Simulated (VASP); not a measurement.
# Adsorption sites of Cl on Hf(0001), part 2 of 7

Where does Cl sit on Hf(0001), and how strongly does it bind?

VASP 6.6.1, plane waves and PAW; the level of theory is named at each step.

So far. Step 3 (The bulk reference, job self-consistent run, k-mesh …): The run ends at a pressure of -0.09 GPa.

**4. Surface relaxation**

Level of this step: RPBE; plane waves and PAW (Hf) (VASP).

System of this step: Hf(0001). The cell holds 12 atoms: 12 Hf. Cell: a = 6.439 Å, b = 6.439 Å, c = 20.076 Å, α = 90.0°, β = 90.0°, γ = 60.0°. It derives from Hf. 3 layers of hcp Hf, cut at this functional's lattice. Vacuum lies along c.

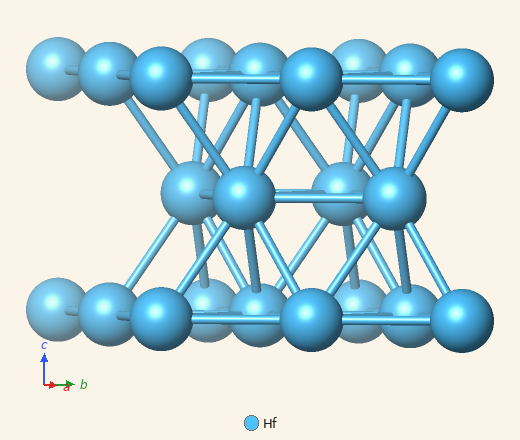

The cell of this step (hafnium blue). Some periodic images of atoms are drawn too.

The free atoms relax, while those held by selective dynamics keep their cut positions.

Contents of INCAR:

```
SYSTEM = Hf
PREC = Normal
ENCUT = 320
EDIFF = 1E-05
NELM = 120
ISMEAR = 1
SIGMA = 0.15
LREAL = .FALSE.
ALGO = Fast
GGA = RP
NBANDS = 36
LASPH = .TRUE.
LORBIT = 11
LWAVE = .FALSE.
LCHARG = .FALSE.
KPAR = 4
IBRION = 2
NSW = 40
ISIF = 2
EDIFFG = -0.03
POTIM = 0.4
MAXMIX = 40
IDIPOL = 3
LDIPOL = .TRUE.
DIPOL = 0.5 0.5 0.5
```

Contents of POSCAR:

```
Hf
1.0
    6.4392782788      0.0000000000      0.0000000000
    3.2196391394      5.5765785715      0.0000000000
    0.0000000000      0.0000000000     20.0756585627
Hf
12
Selective dynamics
Direct
    0.0000000000      0.0000000000      0.3735867500  F F F
    0.5000000000      0.0000000000      0.3735867500  F F F
    0.0000000000      0.5000000000      0.3735867500  F F F
    0.5000000000      0.5000000000      0.3735867500  F F F
    0.8333333300      0.3333333300      0.5000000000  T T T
    0.3333333300      0.3333333300      0.5000000000  T T T
    0.8333333300      0.8333333300      0.5000000000  T T T
    0.3333333300      0.8333333300      0.5000000000  T T T
    0.0000000000      0.0000000000      0.6264132500  T T T
    0.5000000000      0.0000000000      0.6264132500  T T T
    0.0000000000      0.5000000000      0.6264132500  T T T
    0.5000000000      0.5000000000      0.6264132500  T T T
```

Contents of KPOINTS:

```
Automatic mesh
0
Gamma
6 6 1
0 0 0
```

Potentials, in the order of the species: Hf (PBE family, release 64).

Started as:

```sh
$ mpirun -np 4 vasp_std
```

Output:

```text
[banner, memory and clock lines left out]
running    4 mpi-ranks, on    1 nodes
 distrk:  each k-point on    1 cores,    4 groups
 distr:  one band on    1 cores,    1 groups

 POSCAR found type information on POSCAR Hf
 POSCAR found :  1 types and      12 ions
 [... a notice as in an earlier step ...]

 LDA part: xc-table for (Slater+PW92), standard interpolation
 POSCAR, INCAR and KPOINTS ok, starting setup
 FFT: planning ... GRIDC
 FFT: planning ... GRID_SOFT
 FFT: planning ... GRID
 WAVECAR not read
 entering main loop
       N       E                     dE             d eps       ncg     rms          rms(c)
DAV:   1     0.877578877219E+02    0.87758E+02   -0.10911E+04   504   0.649E+02
DAV:   2    -0.872906016791E+02   -0.17505E+03   -0.16403E+03   736   0.124E+02
DAV:   3    -0.114178630926E+03   -0.26888E+02   -0.25130E+02   664   0.475E+01
DAV:   4    -0.116773169993E+03   -0.25945E+01   -0.24995E+01   888   0.126E+01
DAV:   5    -0.116900971872E+03   -0.12780E+00   -0.12388E+00   896   0.258E+00    0.285E+01
RMM:   6    -0.111930547863E+03    0.49704E+01   -0.41690E+01   559   0.136E+01    0.139E+01
RMM:   7    -0.108397616852E+03    0.35329E+01   -0.13546E+01   512   0.963E+00    0.101E+01
RMM:   8    -0.106594061773E+03    0.18036E+01   -0.41465E+00   570   0.610E+00    0.216E+00
RMM:   9    -0.107676854421E+03   -0.10828E+01   -0.29617E+00   693   0.327E+00    0.472E+00
RMM:  10    -0.106538346967E+03    0.11385E+01   -0.98912E-01   669   0.197E+00    0.129E+00
RMM:  11    -0.106551909163E+03   -0.13562E-01   -0.34001E-01   692   0.121E+00    0.639E-01
RMM:  12    -0.106547940976E+03    0.39682E-02   -0.67325E-02   716   0.576E-01    0.312E-01
RMM:  13    -0.106545308108E+03    0.26329E-02   -0.36788E-02   663   0.352E-01    0.261E-01
RMM:  14    -0.106541807179E+03    0.35009E-02   -0.11474E-02   706   0.233E-01    0.648E-02
RMM:  15    -0.106540290867E+03    0.15163E-02   -0.53102E-03   737   0.124E-01    0.383E-02
RMM:  16    -0.106540126500E+03    0.16437E-03   -0.18748E-03   727   0.722E-02    0.186E-02
RMM:  17    -0.106540316056E+03   -0.18956E-03   -0.42268E-04   664   0.464E-02    0.123E-02
RMM:  18    -0.106540463305E+03   -0.14725E-03   -0.27845E-04   593   0.297E-02    0.569E-03
RMM:  19    -0.106540516983E+03   -0.53678E-04   -0.11356E-04   469   0.225E-02    0.652E-03
RMM:  20    -0.106540579162E+03   -0.62178E-04   -0.52275E-05   413   0.135E-02    0.250E-03
RMM:  21    -0.106540673926E+03   -0.94765E-04   -0.11907E-05   366   0.106E-02    0.295E-03
RMM:  22    -0.106540709124E+03   -0.35198E-04   -0.84078E-06   336   0.833E-03    0.102E-03
RMM:  23    -0.106540719112E+03   -0.99876E-05   -0.50832E-06   331   0.696E-03
   1 F= -.10654072E+03 E0= -.10653569E+03  d E =-.106541E+03
 curvature:   0.00 expect dE= 0.000E+00 dE for cont linesearch  0.000E+00
 trial: gam= 0.00000 g(F)=  0.313E-01 g(S)=  0.000E+00 ort = 0.000E+00 (trialstep = 0.100E+01)
 search vector abs. value=  0.313E-01
 bond charge predicted
       N       E                     dE             d eps       ncg     rms          rms(c)
DAV:   1    -0.106570378514E+03   -0.29669E-01   -0.12536E+00   632   0.406E+00    0.287E-01
RMM:   2    -0.106568712006E+03    0.16665E-02   -0.11687E-02   513   0.386E-01    0.148E-01
RMM:   3    -0.106570101525E+03   -0.13895E-02   -0.46143E-03   582   0.187E-01    0.614E-02
RMM:   4    -0.106570322316E+03   -0.22079E-03   -0.18381E-03   644   0.993E-02    0.186E-02
RMM:   5    -0.106570440442E+03   -0.11813E-03   -0.58636E-04   707   0.462E-02    0.123E-02
RMM:   6    -0.106570460908E+03   -0.20466E-04   -0.10463E-04   482   0.200E-02    0.687E-03
RMM:   7    -0.106570464820E+03   -0.39125E-05   -0.23986E-05   361   0.127E-02
   2 F= -.10657046E+03 E0= -.10656529E+03  d E =-.297457E-01
[... from here on, the cycles between the ionic steps are left out ...]
   3 F= -.10663829E+03 E0= -.10663277E+03  d E =-.975754E-01
   4 F= -.10664587E+03 E0= -.10663831E+03  d E =-.105155E+00
   5 F= -.10666682E+03 E0= -.10666062E+03  d E =-.126102E+00
   6 F= -.10670290E+03 E0= -.10669782E+03  d E =-.360757E-01
   7 F= -.10674935E+03 E0= -.10674598E+03  d E =-.825290E-01
   8 F= -.10674970E+03 E0= -.10674632E+03  d E =-.828827E-01
   9 F= -.10674972E+03 E0= -.10674634E+03  d E =-.829039E-01
 curvature:  -4.33 expect dE=-0.343E-02 dE for cont linesearch -0.529E-05
 ZBRENT: accuracy reached
 trial: gam= 0.16737 g(F)=  0.792E-03 g(S)=  0.000E+00 ort =-0.181E-03 (trialstep = 0.344E+01)
 search vector abs. value=  0.148E-02
 bond charge predicted
       N       E                     dE             d eps       ncg     rms          rms(c)
DAV:   1    -0.106751209104E+03   -0.14897E-02   -0.70642E-01   544   0.306E+00    0.215E-01
RMM:   2    -0.106751479832E+03   -0.27073E-03   -0.67287E-03   513   0.294E-01    0.192E-01
RMM:   3    -0.106750995334E+03    0.48450E-03   -0.19207E-03   572   0.125E-01    0.610E-02
RMM:   4    -0.106751106344E+03   -0.11101E-03   -0.72502E-04   698   0.578E-02    0.365E-02
RMM:   5    -0.106751186668E+03   -0.80324E-04   -0.12296E-04   551   0.257E-02    0.207E-02
RMM:   6    -0.106751186701E+03   -0.32886E-07   -0.93551E-05   526   0.207E-02
  10 F= -.10675119E+03 E0= -.10674793E+03  d E =-.146190E-02
 trial-energy change:   -0.001462  1 .order   -0.001390   -0.002619   -0.000161
 step:   3.6296(harm=  3.6649)  dis= 0.00000  next Energy=  -106.751191 (dE=-0.147E-02)
 reached required accuracy - stopping structural energy minimisation
```

Run time: 2.2 min. Hardware: 4 MPI ranks of Intel Xeon 6975P-C (Granite Rapids), shared host; peak memory 1.3 GiB.

From OUTCAR (step 4):

```text
  LATTYP: Found a hexagonal cell.
 ALAT       =     6.4392782788
 C/A-ratio  =     3.1176876807

 Subroutine GETGRP returns: Found 12 space group operations
 (whereof 12 operations were pure point group operations)

The static configuration has the point symmetry D_3h.

 Found      7 irreducible k-points:

   k-points           NKPTS =      7   k-points in BZ     NKDIM =      7   number of bands    NBANDS=     36

   dimension x,y,z NGX =    28 NGY =   28 NGZ =   90
   dimension x,y,z NGXF=    56 NGYF=   56 NGZF=  180

   ENCUT  =  320.0 eV  23.52 Ry    4.85 a.u.   9.39  9.39 29.28*2*pi/ulx,y,z

   NELECT =      48.0000    total number of electrons

 dipolmoment           0.000000      0.000000     -0.000070 electrons x Angstroem

 E-fermi :  -0.4744

 k-point     1 :       0.0000    0.0000    0.0000
  band No.  band energies     occupation
    ...
     16      -1.6282      2.00000
     17      -1.6282      2.00000
     18      -1.6282      2.00000
     19      -0.5992      1.99568
     20      -0.4373      0.59522
     21      -0.3605      0.04226
     22      -0.3605      0.04226
     23      -0.3605      0.04226
     24       0.1891     -0.00000
     25       0.1891     -0.00000
    ...

 k-point     2 :       0.1667    0.0000    0.0000
  band No.  band energies     occupation
    ...
     18      -1.6153      2.00000
     19      -0.6792      2.06594
     20      -0.4327      0.54882
     21      -0.4327      0.54881
     22      -0.4323      0.54537
     23      -0.3991      0.25781
     24      -0.0213     -0.00017
     25       0.0492     -0.00001
     26       0.0492     -0.00001
     27       0.0746     -0.00000
    ...

  Total       -7.3596171     -7.3596171     -0.3047779      0.0000000     -0.0000000      0.0000000
  in kB      -16.3565228    -16.3565228     -0.6773595      0.0000000     -0.0000000      0.0000000
  external PRESSURE =     -11.1301350 kB  Pullay stress =       0.0000000 kB

  energy-cutoff  :      320.00
  volume of cell :      720.90
      direct lattice vectors                 reciprocal lattice vectors
     6.439278279  0.000000000  0.000000000     0.155296907 -0.089660711  0.000000000
     3.219639139  5.576578571  0.000000000     0.000000000  0.179321422  0.000000000
     0.000000000  0.000000000 20.075658563     0.000000000  0.000000000  0.049811566

 POSITION                                       TOTAL-FORCE (eV/Angst)
 -----------------------------------------------------------------------------------
      0.00000      0.00000      7.50000         0.000000      0.000000     -0.005348
      3.21964      0.00000      7.50000         0.000000      0.000000     -0.005348
      1.60982      2.78829      7.50000         0.000000      0.000000     -0.005348
      4.82946      2.78829      7.50000        -0.000000      0.000000     -0.005348
      6.43928      1.85886      9.92856         0.000000     -0.000000      0.009532
      3.21964      1.85886      9.92856        -0.000000     -0.000000      0.009532
      8.04910      4.64715      9.92856         0.000000     -0.000000      0.009532
      4.82946      4.64715      9.92856         0.000000     -0.000000      0.009532
      0.00000      0.00000     12.35993        -0.000000     -0.000000     -0.004185
      3.21964      0.00000     12.35993        -0.000000      0.000000     -0.004185
      1.60982      2.78829     12.35993        -0.000000     -0.000000     -0.004185
      4.82946      2.78829     12.35993        -0.000000      0.000000     -0.004185
 -----------------------------------------------------------------------------------
    total drift:                                0.000000      0.000000      0.006074

  FREE ENERGIE OF THE ION-ELECTRON SYSTEM (eV)
  ---------------------------------------------------
  free  energy   TOTEN  =      -106.7511867012 eV

  energy  without entropy=     -106.7414218402  energy(sigma->0) =     -106.74793175

 vacuum level on the upper side and lower side of the slab         3.569         3.506

 total charge
# of ion       s       p       d       tot
------------------------------------------
    1        0.648   0.353   1.909   2.911
    2        0.648   0.353   1.909   2.911
    3        0.648   0.353   1.909   2.911
    4        0.648   0.353   1.909   2.911
    5        0.630   0.499   2.028   3.157
    6        0.630   0.499   2.028   3.157
    7        0.630   0.499   2.028   3.157
    8        0.630   0.499   2.028   3.157
    9        0.648   0.353   1.908   2.909
   10        0.648   0.353   1.908   2.909
   11        0.648   0.353   1.908   2.909
   12        0.648   0.353   1.908   2.909
--------------------------------------------------
tot          7.704   4.823  23.380  35.907

[... 1 part as in an earlier step ...]

[... 7 further parts left out ...]
```

CONTCAR:

```
Hf
   1.00000000000000
     6.4392782787999998    0.0000000000000000    0.0000000000000000
     3.2196391393999999    5.5765785714999998    0.0000000000000000
     0.0000000000000000    0.0000000000000000   20.0756585626999993
  Hf
    12
Selective dynamics
Direct
     0.0000000000000000    0.0000000000000000    0.3735867500000012   F   F   F
     0.5000000000000000    0.0000000000000000    0.3735867500000012   F   F   F
     0.0000000000000000    0.5000000000000000    0.3735867500000012   F   F   F
     0.5000000000000000    0.5000000000000000    0.3735867500000012   F   F   F
     0.8333333300000021    0.3333333300000021    0.4945573596290162   T   T   T
     0.3333333300000021    0.3333333300000021    0.4945573596290162   T   T   T
     0.8333333300000021    0.8333333300000021    0.4945573596290162   T   T   T
     0.3333333300000021    0.8333333300000021    0.4945573596290162   T   T   T
     0.0000000000000000    0.0000000000000000    0.6156673913268422   T   T   T
     0.5000000000000000    0.0000000000000000    0.6156673913268422   T   T   T
     0.0000000000000000    0.5000000000000000    0.6156673913268422   T   T   T
     0.5000000000000000    0.5000000000000000    0.6156673913268422   T   T   T
```

The run keeps the 6 symmetry operations of its start, so it cannot find a distortion of lower symmetry.

Relaxation path:

| step | energy less that of the first step (eV) | largest force (eV/Å) |
| --- | --- | --- |
| 1 | 0.0000 | 0.4504 |
| 2 | -0.0297 | 0.4035 |
| 3 | -0.0976 | 0.2375 |
| 4 | -0.1052 | 0.5474 |
| 5 | -0.1261 | 0.3341 |
| 6 | -0.1622 | 0.2542 |
| 7 | -0.2086 | 0.0719 |
| 8 | -0.2090 | 0.0573 |
| 9 | -0.2090 | 0.0557 |
| 10 | -0.2105 | 0.0095 |

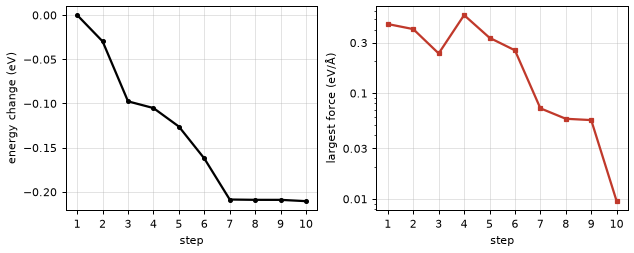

Energy and largest force along the relaxation.

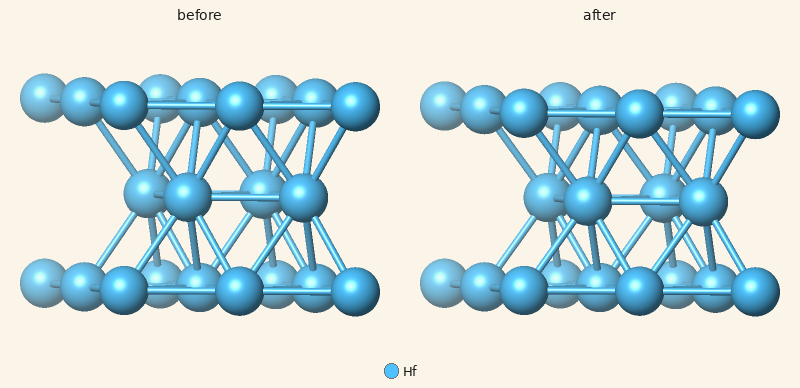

The structure before and after the relaxation, drawn at the same scale.

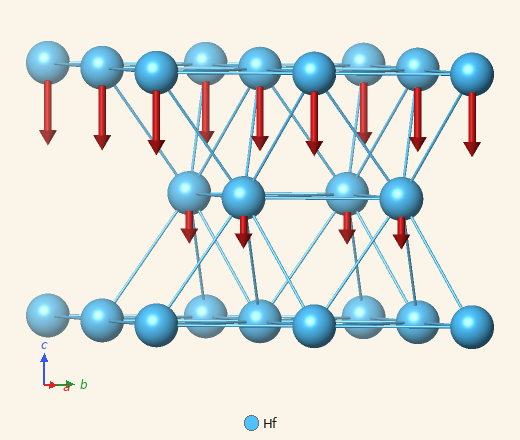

Displacements in the relaxation, exaggerated; the longest in the cell stands for 0.22 Å. Some periodic images of atoms are drawn too.

The atoms that moved most (Å):

| atom | dx | dy | dz | length |
| --- | --- | --- | --- | --- |
| Hf9 | 0.000 | 0.000 | -0.216 | 0.216 |
| Hf10 | 0.000 | 0.000 | -0.216 | 0.216 |
| Hf11 | 0.000 | 0.000 | -0.216 | 0.216 |
| Hf12 | 0.000 | 0.000 | -0.216 | 0.216 |
| Hf5 | 0.000 | 0.000 | -0.109 | 0.109 |
| Hf6 | 0.000 | 0.000 | -0.109 | 0.109 |
| Hf7 | 0.000 | 0.000 | -0.109 | 0.109 |
| Hf8 | 0.000 | 0.000 | -0.109 | 0.109 |

Final coordinates:

```xyz
12
Lattice="6.4393 0.0000 0.0000 3.2196 5.5766 0.0000 0.0000 0.0000 20.0757" Properties=species:S:1:pos:R:3
Hf    0.0000    0.0000    7.5000
Hf    3.2196    0.0000    7.5000
Hf    1.6098    2.7883    7.5000
Hf    4.8295    2.7883    7.5000
Hf    6.4393    1.8589    9.9286
Hf    3.2196    1.8589    9.9286
Hf    8.0491    4.6471    9.9286
Hf    4.8295    4.6471    9.9286
Hf    0.0000    0.0000   12.3599
Hf    3.2196    0.0000   12.3599
Hf    1.6098    2.7883   12.3599
Hf    4.8295    2.7883   12.3599
```

This step gave:

```yaml
electronic_cycles: 96
electrons: 48
free_energy_toten: -106.7512 eV
energy_at_zero_smearing: -106.7479 eV
fermi_energy: -0.4744 eV
dipole_moment: 0, 0, -7.00e-5 e·Å
```

The run ended after 10 ionic steps, 0.210 eV below its first step, once the forces on the free atoms met EDIFFG = -0.03.

(Continued in part 3 of 7.)

[Lines on the potential files, build, host, timing and source positions are cut from VASP's logs without a mark.]

[Logs are printed without paths, hosts, clocks, repeated set-up lines and the standing remarks that a program may print on its own settings, such as how far it seeks lower states.]

[Hosts, paths, dates, database ids (printed as entryN), source tags and the programs' standing remarks are cut or masked in the printed files.]

[Runs that stopped without an error message from VASP are left out.]

[In band tables of VASP the shares of atoms and orbitals are scaled to a sum of 1 inside the atoms' spheres.]
